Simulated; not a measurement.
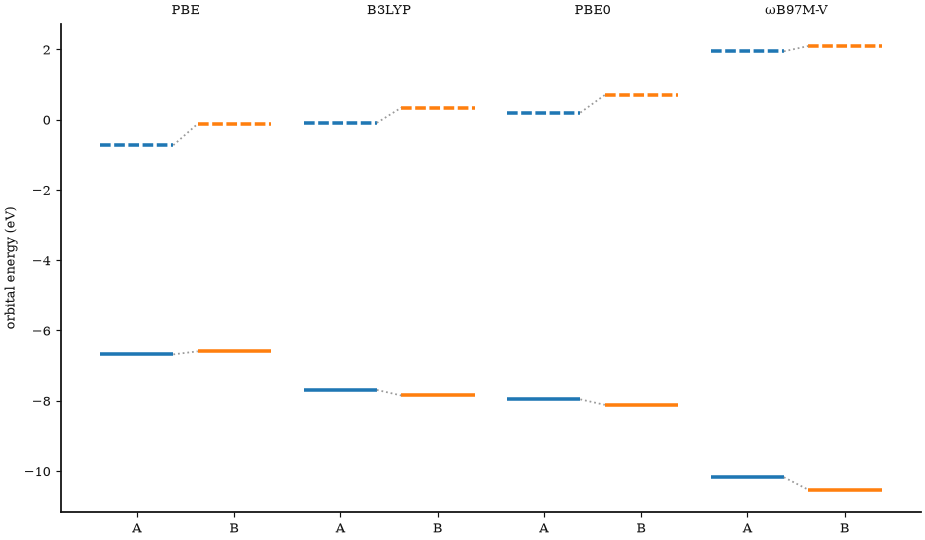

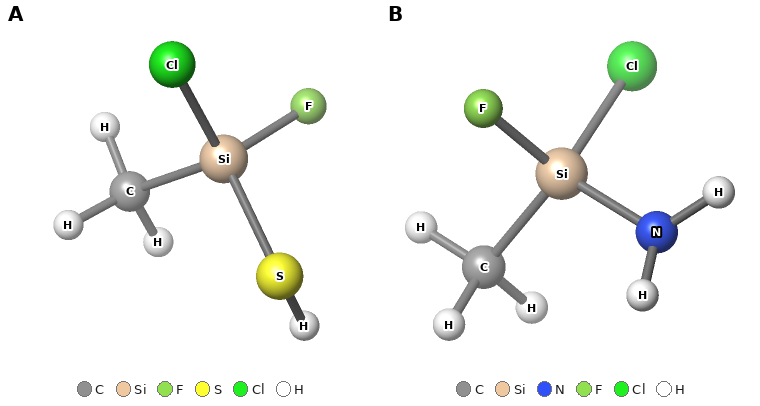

One change: A, CH₄ClFSSi (SMILES C[Si@](F)(S)Cl), becomes B, CH₅ClFNSi (SMILES C[Si@](N)(F)Cl). SH on Si is replaced by NH₂. HOMO (solid) and LUMO (dashed) computed in def2-TZVPP at PBE0-D4/def2-TZVP geometries, both minima by their frequencies, gas phase. Empty levels above zero depend strongly on the basis.

Question: What does the change do to HOMO and LUMO?

Answer: PBE: the HOMO rises by 0.09 eV, the LUMO rises by 0.61 eV, and the separation goes from 5.95 to 6.48 eV. B3LYP: the HOMO falls by 0.16 eV, the LUMO rises by 0.43 eV, and the separation goes from 7.60 to 8.19 eV. PBE0: the HOMO falls by 0.16 eV, the LUMO rises by 0.50 eV, and the separation goes from 8.16 to 8.82 eV. ωB97M-V: the HOMO falls by 0.36 eV, the LUMO rises by 0.15 eV, and the separation goes from 12.12 to 12.63 eV.

Question: Do the functionals agree on the effect?

Answer: Not on every direction; the HOMO shift lies between −0.36 and 0.09 eV and the LUMO shift between 0.15 and 0.61 eV, while the separations themselves differ by up to 6.2 eV between functionals.
